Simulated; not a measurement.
# B on Hf(0001): the work function

The potential energy of an electron, averaged over planes parallel to the surface, for a clean slab of Hf(0001) and one with B on its upper face (PBE). Zero is each slab's Fermi level.

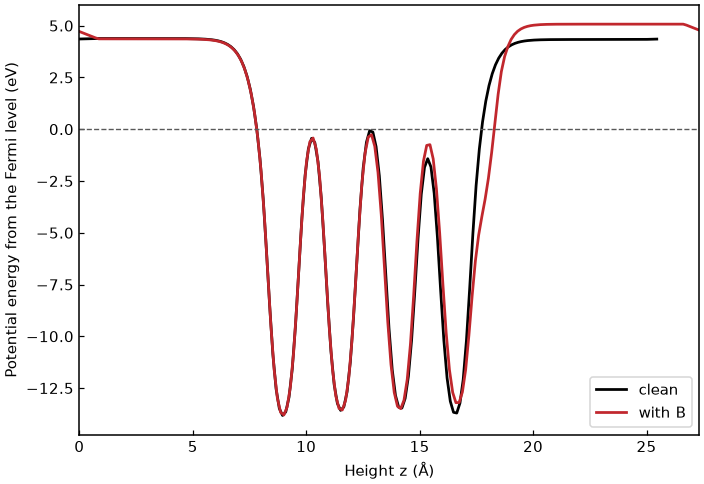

There is one B atom to 17.7 Å² of surface. B raises the work function of the covered face from 4.33 to 5.07 eV; the bare lower face of the same slab stays at 4.36 eV. A rise means that the layer carries a dipole with its negative end outwards, of 0.07 e Å for each adsorbate. The slopes at the cell's edges are the counter-step of the dipole correction.

Unless a measurement is named, the values are calculated.

What the underlying runs cost (PBE, cutoff 420 eV), all on 4 threads of Arm Neoverse V1, shared host:

| run | formula | atoms | k-mesh | wall time |
| --- | --- | --- | --- | --- |
| relaxation of atoms | Hf | 4 | 12×12×1 | 34 s |
| relaxation of atoms and DOS | Hf8B | 18 | 6×6×1 | 17 min |
